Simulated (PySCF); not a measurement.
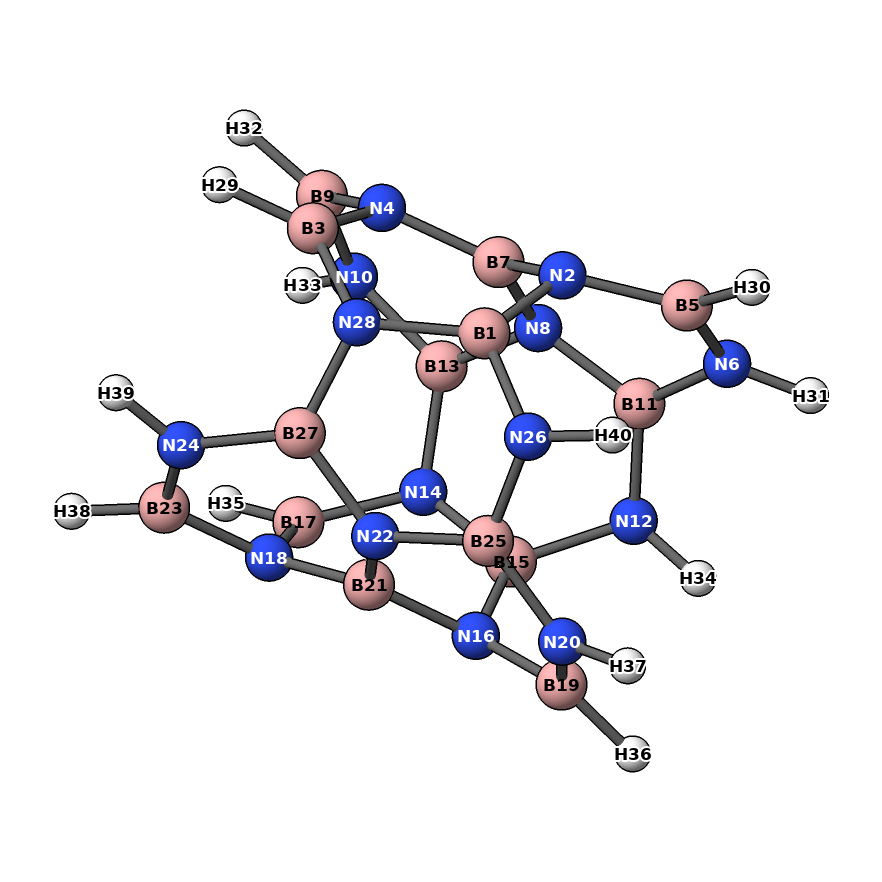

The questions are on isotropic NMR shieldings of the N atoms. The computed structure is the end point of a GFN2-xTB optimisation. No frequency run is at hand to confirm it as a minimum. Level of theory: GIAO KT3/pcSseg-1 NMR shielding, non-relativistic, gas phase (PySCF 2.14.0).

List the isotropic NMR shieldings of the N atoms.

```tsv
atom	σ (ppm)
N2	112.6
N4	90.3
N6	134.2
N8	109.6
N10	135.0
N12	149.8
N14	109.7
N16	112.6
N18	90.3
N20	134.2
N22	109.6
N24	135.0
N26	149.8
N28	109.7
```

The geometry is semi-empirical. Around B such bond lengths and angles can be off by a tenth of an ångström or more and by several degrees, and values that hang on the shape move with them.

Cost: the KT3/pcSseg-1 NMR shielding run behind this (40 atoms in its input) took 95 s of wall time on 2 threads of Arm Neoverse N1, with a peak memory of 1.4 GiB. The host was shared, so the time is rough.
